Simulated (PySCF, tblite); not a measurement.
# C₅H₇NO: tautomers, NMR shifts, part 2 of 3

tblite 0.8.0 and PySCF 2.14.0. Atoms count from 0.

## (9) Geometry optimisation with GFN2-xTB

This step treats C5H7NO, `C/N=C/CC#CO`.

The job: settings as JSON, then the geometry in Å.

```
{"job": {"kind": "relax", "xc": "GFN2-xTB", "basis": "xTB"}, "charge": 0, "multiplicity": 1}
C     -2.630100    -0.655700    -0.413600
N     -1.412600    -0.827500     0.310900
C     -0.601500     0.179600     0.275800
C      0.710600     0.203600     0.952300
C      1.796600     0.384600     0.019200
C      2.675200     0.557000    -0.791000
O      3.664100     0.755700    -1.668400
H     -3.268400     0.112600     0.076800
H     -3.190400    -1.600600    -0.422900
H     -2.467400    -0.364300    -1.443100
H     -0.897800     1.102500    -0.285600
H      0.837800    -0.758500     1.516500
H      0.692000     1.008800     1.717800
H      4.090700    -0.098800    -1.894100
```

What it wrote:

```text
step      E/eV     max force
  0    -575.67356    2.622
  1    -575.74196    2.648
  2    -575.78106    1.880
  3    -575.77725    1.660
  4    -575.79944    0.228
  5    -575.80389    0.215
  6    -575.81513    0.321
  7    -575.81877    0.202
  8    -575.82232    0.124
  9    -575.82449    0.170
 10    -575.82707    0.201
 11    -575.83002    0.178
 12    -575.83339    0.168
 13    -575.83616    0.125
 14    -575.83807    0.120
 15    -575.83947    0.097
 16    -575.84073    0.081
 17    -575.84174    0.088
 18    -575.84253    0.076
 19    -575.84331    0.086
 20    -575.84415    0.082
 21    -575.84490    0.065
 22    -575.84546    0.052
 23    -575.84593    0.065
 24    -575.84649    0.076
 25    -575.84725    0.092
 26    -575.84819    0.077
 27    -575.84937    0.103
 28    -575.85093    0.123
 29    -575.85298    0.128
 30    -575.85532    0.123
 31    -575.85765    0.151
 32    -575.86011    0.159
 33    -575.86355    0.191
 34    -575.86854    0.293
 35    -575.87204    0.396
 36    -575.87820    0.358
 37    -575.88333    0.217
 38    -575.88656    0.166
 39    -575.89001    0.145
 40    -575.89294    0.160
 41    -575.89513    0.130
 42    -575.89628    0.092
 43    -575.89734    0.100
 44    -575.89833    0.089
 45    -575.89923    0.074
 46    -575.89983    0.060
 47    -575.90023    0.065
 48    -575.90087    0.059
 49    -575.90155    0.076
 50    -575.90214    0.083
 51    -575.90263    0.075
 52    -575.90321    0.065
 53    -575.90403    0.064
 54    -575.90490    0.062
 55    -575.90547    0.041
 56    -575.90574    0.032
 57    -575.90589    0.026
 58    -575.90604    0.032
 59    -575.90621    0.039
 60    -575.90636    0.038
 61    -575.90653    0.043
 62    -575.90676    0.050
 63    -575.90714    0.058
 64    -575.90765    0.061
 65    -575.90818    0.064
 66    -575.90866    0.065
 67    -575.90907    0.063
 68    -575.90949    0.064
 69    -575.90990    0.055
 70    -575.91036    0.061
 71    -575.91073    0.053
 72    -575.91105    0.044
 73    -575.91128    0.035
 74    -575.91144    0.030
 75    -575.91154    0.024
 76    -575.91164    0.026
 77    -575.91177    0.031
 78    -575.91191    0.027
 79    -575.91199    0.016
 80    -575.91202    0.016
 81    -575.91205    0.016
 82    -575.91209    0.018
 83    -575.91216    0.020
 84    -575.91222    0.018
 85    -575.91227    0.021
 86    -575.91231    0.023
 87    -575.91238    0.024
 88    -575.91251    0.038
 89    -575.91276    0.053
 90    -575.91312    0.074
 91    -575.91345    0.062
 92    -575.91371    0.074
 93    -575.91402    0.056
 94    -575.91437    0.051
 95    -575.91475    0.052
 96    -575.91498    0.077
 97    -575.91518    0.045
 98    -575.91531    0.036
 99    -575.91544    0.056
100    -575.91553    0.041
101    -575.91559    0.020
102    -575.91563    0.018
103    -575.91566    0.024
104    -575.91574    0.033
105    -575.91583    0.037
106    -575.91594    0.046
107    -575.91602    0.043
108    -575.91606    0.035
109    -575.91606    0.015
110    -575.91608    0.013
111    -575.91609    0.014
112    -575.91609    0.010
```

Step by step: (not every step is listed) (the energy doesn't fall at every step)

```
step  energy from step 0 (eV)  largest force (eV/Å)
   0                   0.0000                2.6224
   1                  -0.0684                2.6475
   2                  -0.1075                1.8796
   3                  -0.1037                1.6602
   4                  -0.1259                0.2279
   5                  -0.1303                0.2150
   6                  -0.1416                0.3214
   7                  -0.1452                0.2021
   8                  -0.1488                0.1243
  17                  -0.1682                0.0879
  26                  -0.1746                0.0771
  35                  -0.1985                0.3957
  44                  -0.2248                0.0887
  53                  -0.2305                0.0645
  62                  -0.2332                0.0500
  71                  -0.2372                0.0533
  80                  -0.2385                0.0162
  89                  -0.2392                0.0529
  98                  -0.2418                0.0365
 107                  -0.2425                0.0433
 108                  -0.2425                0.0346
 109                  -0.2425                0.0148
 110                  -0.2425                0.0131
 111                  -0.2425                0.0139
 112                  -0.2425                0.0101
```

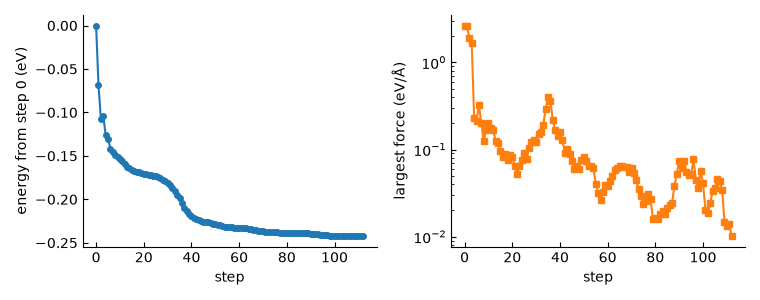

Energy and force, step by step.

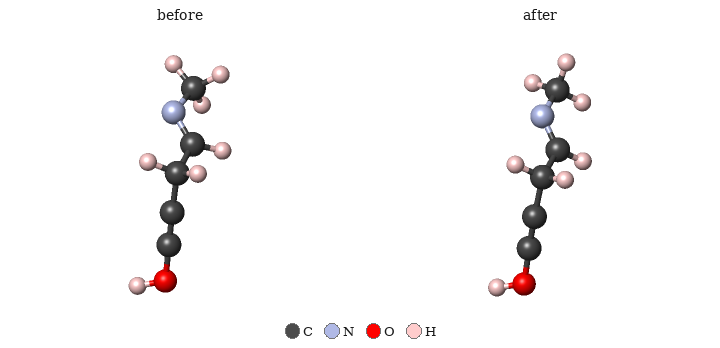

The geometry before (left) and after (right).

Close pairs (by a distance rule), those that changed most:

| bond | before (Å) | after (Å) | change (Å) |
| --- | --- | --- | --- |
| N1–C2 | 1.294 | 1.253 | -0.041 |
| C3–H11 | 1.123 | 1.092 | -0.031 |
| C5–O6 | 1.337 | 1.310 | -0.027 |
| C0–H7 | 1.113 | 1.091 | -0.022 |
| C2–C3 | 1.476 | 1.497 | +0.020 |
| C2–H10 | 1.120 | 1.101 | -0.019 |
| O6–H13 | 0.981 | 0.964 | -0.018 |
| C0–H9 | 1.082 | 1.099 | +0.017 |

The final coordinates are the input of the step that follows.

## (10) Harmonic vibrations with GFN2-xTB

The job: settings as JSON, then the geometry in Å.

```
{"job": {"kind": "ir", "xc": "GFN2-xTB", "basis": "xTB"}, "charge": 0, "multiplicity": 1}
C     -2.681748    -0.650627    -0.352334
N     -1.452406    -0.638206     0.374532
C     -0.594427     0.251012     0.167993
C      0.690079     0.272355     0.936334
C      1.829859     0.370047     0.041280
C      2.712716     0.466991    -0.762395
O      3.714719     0.623470    -1.591220
H     -3.501492    -0.589863     0.364799
H     -2.762858    -1.608158    -0.868093
H     -2.771002     0.167038    -1.081433
H     -0.719414     1.054348    -0.575086
H      0.762597    -0.632441     1.543311
H      0.690334     1.142890     1.601577
H      4.081688    -0.229800    -1.848574
```

What it wrote:

```text
mode    cm-1     km/mol
  1      41.9      0.87
  2      88.2    157.74
  3      94.1     22.72
  4     197.5     11.01
  5     212.5      5.93
  6     233.6      3.13
  7     274.6      8.80
  8     282.7     13.42
  9     301.4      3.35
 10     410.2      1.46
 11     511.4      3.77
 12     797.5     16.79
 13     856.7     25.29
 14     940.7      2.43
 15    1026.9     19.06
 16    1082.8      0.56
 17    1103.9     24.14
 18    1120.1      7.91
 19    1161.1    205.42
 20    1171.3     43.97
 21    1233.7     56.31
 22    1295.0    119.73
 23    1340.8     60.11
 24    1391.6      2.20
 25    1419.2      7.75
 26    1460.7      1.98
 27    1474.8     11.83
 28    1766.4     68.35
 29    2461.0    193.15
 30    2815.0    110.68
 31    2879.8     98.27
 32    2923.5     21.93
 33    2980.8     21.35
 34    2985.7     21.71
 35    3001.8     29.38
 36    3496.7     19.68
ZPE 280.140  H(298)-E 306.328  G(298)-E 192.617 kJ/mol  S 381.39 J/(mol K)
```

Which atoms move in the most intense modes:

```csv
cm⁻¹,km/mol,atoms
88,157.7,"H13 79 %, O6 13 %"
1161,205.4,H13 58 %
1295,119.7,"H10 20 %, C3 19 %, C4 18 %, C5 14 %"
1341,60.1,"H10 47 %, C3 17 %"
1766,68.3,"C2 53 %, N1 45 %"
2461,193.2,"C5 52 %, C4 46 %"
2815,110.7,H10 93 %
2880,98.3,H9 93 %
```

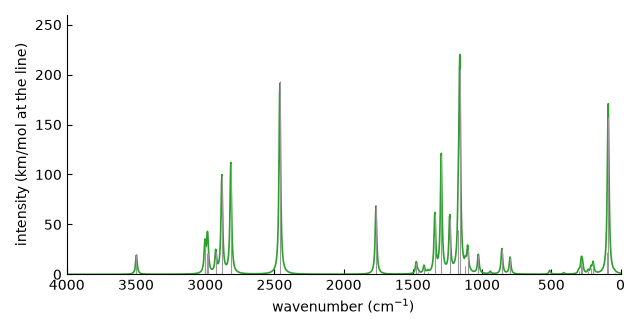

The infrared spectrum from these modes, unscaled. Lines are broadened to a width of 14 cm⁻¹ (Lorentzian).

## (11) Relaxing the molecule at PBE0-D3(BJ)/def2-SVP

This step treats C₅H₇NO, `C/N=C/CC#CO`.

Settings changed since step 10:

```diff
@@ -1,2 +1,2 @@
-{"job": {"kind": "ir", "xc": "GFN2-xTB", "basis": "xTB"}, "charge": 0, "multiplicity": 1}
+{"job": {"xc": "PBE0", "basis": "def2-SVP", "d3": "d3bj", "grid": 1, "kind": "geom"}, "charge": 0, "multiplicity": 1}
 C     -2.681748    -0.650627    -0.352334
```

What it wrote:

```text
step   0  E = -324.00092721  max force = 0.027026
step   1  E = -324.00266803  max force = 0.002185
step   2  E = -324.00270945  max force = 0.002195
step   3  E = -324.00274947  max force = 0.000476
step   4  E = -324.00275430  max force = 0.000220
optimisation converged
```

Wall time 41 s (1 thread of Intel Xeon at 2.70GHz, shared host).

Relaxation path:

```csv
step,energy from step 0 (eV),largest force component (eV/Å)
0,0.0000,1.3897
1,-0.0474,0.1124
2,-0.0485,0.1129
3,-0.0496,0.0245
4,-0.0497,0.0113
```

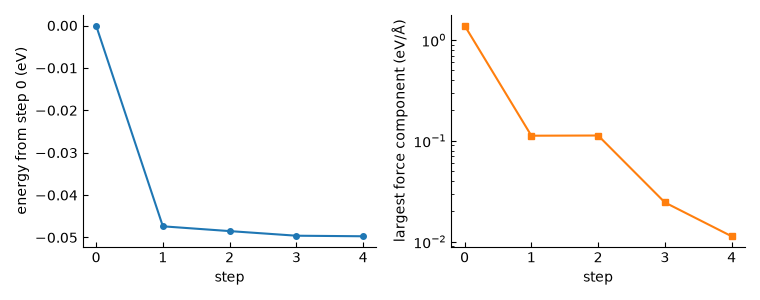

Energy and force, step by step.

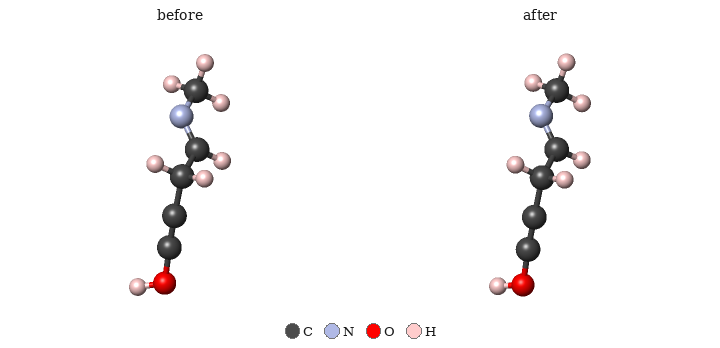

Before and after, at one scale.

Distances of close pairs at the start and the end, largest changes first:

```
  bond  before (Å)  after (Å)  change (Å)
 C4–C5       1.198      1.210      +0.012
 C0–H8       1.091      1.102      +0.012
 C0–H7       1.091      1.102      +0.011
C3–H12       1.096      1.106      +0.010
C2–H10       1.101      1.112      +0.010
 C0–H9       1.099      1.109      +0.010
C3–H11       1.092      1.101      +0.009
 N1–C2       1.253      1.262      +0.009
```

The final coordinates are the input of the step that follows.

```csv
at the end point,value
point group (found at 0.08 Å tolerance),C1
"rotational constants (GHz, main isotopes)","9.084, 0.921, 0.861"
dipole moment (D),1.50
```

## (12) Harmonic vibrations (C5H7NO, C/N=C/CC#CO): PBE0-D3(BJ)/def2-SVP

The job: settings as JSON, then the geometry in Å.

```
{"job": {"xc": "PBE0", "basis": "def2-SVP", "d3": "d3bj", "grid": 2, "kind": "hessian"}, "charge": 0, "multiplicity": 1}
C     -2.695767    -0.626777    -0.314950
N     -1.463633    -0.655151     0.419599
C     -0.597459     0.231690     0.182165
C      0.714878     0.276181     0.917058
C      1.861716     0.372565     0.018868
C      2.781994     0.445654    -0.763773
O      3.787097     0.586664    -1.583381
H     -3.541699    -0.551714     0.387714
H     -2.825139    -1.581044    -0.851307
H     -2.769609     0.202912    -1.046832
H     -0.751974     1.025214    -0.580730
H      0.776096    -0.618064     1.557009
H      0.711753     1.151533     1.593022
H      4.007943    -0.267659    -1.977254
```

What it wrote:

```text
coarse grid: 11920 points
cycle   1  E = -323.8881486169  dE =  9.676e-01  |g| = 5.447e-01  |ddm| = 4.210e+00
cycle   2  E = -323.8542479012  dE =  3.390e-02  |g| = 6.841e-01  |ddm| = 1.262e+00
cycle   3  E = -323.9480829827  dE = -9.384e-02  |g| = 1.448e-01  |ddm| = 7.557e-01
cycle   4  E = -323.9524613573  dE = -4.378e-03  |g| = 4.857e-02  |ddm| = 1.604e-01
cycle   5  E = -323.9529162766  dE = -4.549e-04  |g| = 1.249e-02  |ddm| = 5.101e-02
cycle   6  E = -323.9529490300  dE = -3.275e-05  |g| = 3.437e-03  |ddm| = 1.426e-02
cycle   7  E = -323.9529506865  dE = -1.656e-06  |g| = 2.193e-03  |ddm| = 4.743e-03
final grid: 115848 points
cycle   8  E = -324.0027673434  dE = -2.174e-05  |g| = 7.024e-03  |ddm| = 2.845e-02
cycle   9  E = -324.0027557823  dE =  1.156e-05  |g| = 1.004e-02  |ddm| = 1.659e-02
cycle  10  E = -324.0027778506  dE = -2.207e-05  |g| = 2.469e-03  |ddm| = 1.035e-02
cycle  11  E = -324.0027793592  dE = -1.509e-06  |g| = 3.434e-04  |ddm| = 2.401e-03
cycle  12  E = -324.0027793808  dE = -2.166e-08  |g| = 1.144e-04  |ddm| = 3.422e-04
cycle  13  E = -324.0027793830  dE = -2.172e-09  |g| = 4.794e-05  |ddm| = 1.254e-04
cycle  14  E = -324.0027793835  dE = -5.102e-10  |g| = 1.256e-05  |ddm| = 5.369e-05
cycle  15  E = -324.0027793836  dE = -3.524e-11  |g| = 2.530e-06  |ddm| = 1.463e-05
converged SCF energy = -324.0027793836

mode    cm-1
  1      51.6
  2     103.5
  3     120.9
  4     211.7
  5     236.0
  6     244.4
  7     293.1
  8     391.1
  9     411.1
 10     478.4
 11     543.5
 12     799.1
 13     856.7
 14     993.1
 15    1058.8
 16    1104.9
 17    1132.6
 18    1158.6
 19    1216.4
 20    1223.4
 21    1264.8
 22    1352.1
 23    1396.8
 24    1418.0
 25    1419.2
 26    1451.7
 27    1469.5
 28    1818.9
 29    2440.5
 30    2992.6
 31    3005.8
 32    3041.8
 33    3104.7
 34    3120.8
 35    3130.0
 36    3833.4
ZPE 292.424  H(298)-E 317.151  G(298)-E 206.450 kJ/mol  S 371.29 J/(mol K)
```

It took 8.5 min on 1 thread of Intel Xeon at 2.70GHz, shared host; peak memory 1.9 GiB.

Zero-point energy 292.42 kJ/mol (xTB gave 280.14).

## (13) Single point (C₅H₇NO, C/N=C/CC#CO): PBE0-D3(BJ)/def2-TZVP

Geometry: PBE0-D3(BJ)/def2-SVP.

Settings changed since step 12:

```diff
@@ -1,2 +1,2 @@
-{"job": {"xc": "PBE0", "basis": "def2-SVP", "d3": "d3bj", "grid": 2, "kind": "hessian"}, "charge": 0, "multiplicity": 1}
+{"job": {"kind": "sp", "xc": "PBE0", "basis": "def2-TZVP", "d3": "d3bj", "grid": 2}, "charge": 0, "multiplicity": 1}
 C     -2.695767    -0.626777    -0.314950
```

What it wrote:

```text
coarse grid: 11920 points
cycle   1  E = -324.3067961687  dE =  1.009e+00  |g| = 5.803e-01  |ddm| = 4.675e+00
cycle   2  E = -324.2686831855  dE =  3.811e-02  |g| = 7.360e-01  |ddm| = 2.829e+00
cycle   3  E = -324.3718633341  dE = -1.032e-01  |g| = 1.548e-01  |ddm| = 1.952e+00
cycle   4  E = -324.3764400181  dE = -4.577e-03  |g| = 5.600e-02  |ddm| = 1.932e-01
cycle   5  E = -324.3770223335  dE = -5.823e-04  |g| = 1.660e-02  |ddm| = 1.046e-01
cycle   6  E = -324.3770739288  dE = -5.160e-05  |g| = 5.024e-03  |ddm| = 1.825e-02
cycle   7  E = -324.3770776835  dE = -3.755e-06  |g| = 2.977e-03  |ddm| = 7.305e-03
final grid: 115848 points
cycle   8  E = -324.3626776757  dE = -5.154e-05  |g| = 7.640e-03  |ddm| = 1.064e-01
cycle   9  E = -324.3626558802  dE =  2.180e-05  |g| = 1.226e-02  |ddm| = 1.950e-02
cycle  10  E = -324.3626888786  dE = -3.300e-05  |g| = 2.890e-03  |ddm| = 1.136e-02
cycle  11  E = -324.3626908860  dE = -2.007e-06  |g| = 3.886e-04  |ddm| = 2.936e-03
cycle  12  E = -324.3626909095  dE = -2.351e-08  |g| = 1.872e-04  |ddm| = 1.119e-03
cycle  13  E = -324.3626909154  dE = -5.970e-09  |g| = 2.964e-05  |ddm| = 3.797e-04
converged SCF energy = -324.3626909154
```

It took 28 s on 1 thread of Intel Xeon at 2.70GHz, shared host; peak memory 0.74 GiB.

## (14) Single point (C5H7NO, C/N=C/CC#CO): PBE0-D3(BJ)/def2-TZVP in tetrahydrofuran

Geometry: PBE0-D3(BJ)/def2-SVP.

Settings changed since step 13:

```diff
@@ -1,2 +1,2 @@
-{"job": {"kind": "sp", "xc": "PBE0", "basis": "def2-TZVP", "d3": "d3bj", "grid": 2}, "charge": 0, "multiplicity": 1}
+{"job": {"kind": "sp", "xc": "PBE0", "basis": "def2-TZVP", "d3": "d3bj", "grid": 2, "solvent": "tetrahydrofuran"}, "charge": 0, "multiplicity": 1}
 C     -2.695767    -0.626777    -0.314950
```

What it wrote:

```text
final grid: 115848 points
cycle   1  E = -324.3734980120  dE = -9.144e-04  |g| = 2.977e-02  |ddm| = 4.397e-01
cycle   2  E = -324.3732778228  dE =  2.202e-04  |g| = 4.498e-02  |ddm| = 1.360e-01
cycle   3  E = -324.3737047844  dE = -4.270e-04  |g| = 6.700e-03  |ddm| = 5.752e-02
cycle   4  E = -324.3737140324  dE = -9.248e-06  |g| = 1.320e-03  |ddm| = 1.180e-02
cycle   5  E = -324.3737143829  dE = -3.504e-07  |g| = 5.896e-04  |ddm| = 4.412e-03
cycle   6  E = -324.3737144390  dE = -5.609e-08  |g| = 3.148e-04  |ddm| = 9.719e-04
cycle   7  E = -324.3737144611  dE = -2.216e-08  |g| = 8.331e-05  |ddm| = 3.549e-04
cycle   8  E = -324.3737144625  dE = -1.420e-09  |g| = 1.900e-05  |ddm| = 1.271e-04
converged SCF energy = -324.3737144625
```

Run time: 27 s. Hardware: 1 thread of Intel Xeon at 2.70GHz, shared host; peak memory 0.87 GiB.

## (15) Single point (C5H7NO, C/N=C/CC#CO): PBE0-D3(BJ)/def2-TZVP in N,N-dimethylformamide

Geometry: PBE0-D3(BJ)/def2-SVP.

Settings changed since step 14:

```diff
@@ -1,2 +1,2 @@
-{"job": {"kind": "sp", "xc": "PBE0", "basis": "def2-TZVP", "d3": "d3bj", "grid": 2, "solvent": "tetrahydrofuran"}, "charge": 0, "multiplicity": 1}
+{"job": {"kind": "sp", "xc": "PBE0", "basis": "def2-TZVP", "d3": "d3bj", "grid": 2, "solvent": "N,N-dimethylformamide"}, "charge": 0, "multiplicity": 1}
 C     -2.695767    -0.626777    -0.314950
```

What it wrote:

```text
final grid: 115848 points
cycle   1  E = -324.3757370438  dE = -1.343e-03  |g| = 3.435e-02  |ddm| = 5.307e-01
cycle   2  E = -324.3754608768  dE =  2.762e-04  |g| = 5.131e-02  |ddm| = 1.703e-01
cycle   3  E = -324.3760142279  dE = -5.534e-04  |g| = 7.589e-03  |ddm| = 6.545e-02
cycle   4  E = -324.3760260976  dE = -1.187e-05  |g| = 1.580e-03  |ddm| = 1.383e-02
cycle   5  E = -324.3760266148  dE = -5.172e-07  |g| = 7.482e-04  |ddm| = 6.118e-03
cycle   6  E = -324.3760267090  dE = -9.424e-08  |g| = 3.873e-04  |ddm| = 1.214e-03
cycle   7  E = -324.3760267428  dE = -3.376e-08  |g| = 9.827e-05  |ddm| = 4.457e-04
cycle   8  E = -324.3760267447  dE = -1.961e-09  |g| = 2.439e-05  |ddm| = 1.622e-04
converged SCF energy = -324.3760267447
```

Wall time 30 s (1 thread of Intel Xeon at 2.70GHz, shared host); peak memory 0.88 GiB.

## (16) Tautomers: PBE0-D3(BJ)/def2-TZVP

This step combines the energies above: geometries from PBE0-D3(BJ)/def2-SVP, zero-point and thermal terms from PBE0-D3(BJ)/def2-SVP.

The job: settings as JSON, then the geometry in Å.

```
{"job": {"kind": "ta", "tautomers": ["CN=CCC#CO"], "geom": {"xc": "PBE0", "basis": "def2-SVP", "d3": "d3bj", "grid": 1}, "hess": 1, "level": {"xc": "PBE0", "basis": "def2-TZVP", "d3": "d3bj", "solvents": ["tetrahydrofuran", "N,N-dimethylformamide"]}}, "charge": 0, "multiplicity": 1}
C     -2.635562    -0.025255     0.372695
N     -1.476028     0.178494    -0.446653
C     -0.349522     0.294430     0.112324
C      0.912333     0.502026    -0.674157
C      1.904674    -0.609005    -0.433651
C      3.043030    -0.450543     0.209998
O      4.050512    -0.304855     0.771702
H     -3.357221     0.789036     0.195890
H     -2.420904    -0.077744     1.459295
H     -3.142248    -0.955619     0.068147
H     -0.225947     0.227453     1.215964
H      1.358424     1.469852    -0.390111
H      0.643566     0.562011    -1.739899
H      1.681735    -1.625593    -0.770095
```

Output (the driver's rows laid out field by field):

```text
tautomers, PBE0-D3(BJ)/def2-TZVP // PBE0-D3(BJ)/def2-SVP

row 1
  formula                 C5H7NO
  charge                  0
  multiplicity            1
  smiles                  C/N=C/CC=C=O
  kept                    yes
  pieces                  1
  point_group             C1
  electronic              0.0
  enthalpy                0.0
  free_energy             0.0
  solution                tetrahydrofuran 0.0, N,N-dimethylformamide 0.0
  share_gas               1.0
  share_solution          tetrahydrofuran 1.0, N,N-dimethylformamide 1.0

row 2
  formula                 C5H7NO
  charge                  0
  multiplicity            1
  smiles                  C/N=C/CC#CO
  kept                    yes
  pieces                  1
  point_group             C1
  electronic              139.08
  enthalpy                139.83
  free_energy             136.68
  solution                tetrahydrofuran 125.05, N,N-dimethylformamide 122.71
  share_gas               1.134e-24
  share_solution          tetrahydrofuran 1.236e-22, N,N-dimethylformamide 3.178e-22
```

It took 21 min on 1 thread of Intel Xeon at 2.70GHz, shared host; peak memory 0.88 GiB.

Energies above the first form (kJ/mol, gas phase, 298 K for the thermal columns):

| no. | tautomer | electronic | enthalpy | free energy |
| --- | --- | --- | --- | --- |
| form 0 | C/N=C/CC=C=O | 0.0 | 0.0 | 0.0 |
| form 1 | C/N=C/CC#CO | 139.1 | 139.8 | 136.7 |

Free energies in a continuum (kJ/mol, same sign): N,N-dimethylformamide: form 0 0.0, form 1 122.7; tetrahydrofuran: form 0 0.0, form 1 125.0.

Shares at 298 K in the gas phase: 0: 100 %, 1: 0 %.

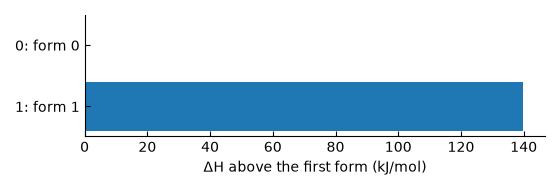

Energies above the first form, as enthalpies.

[end of part 2 of 3]
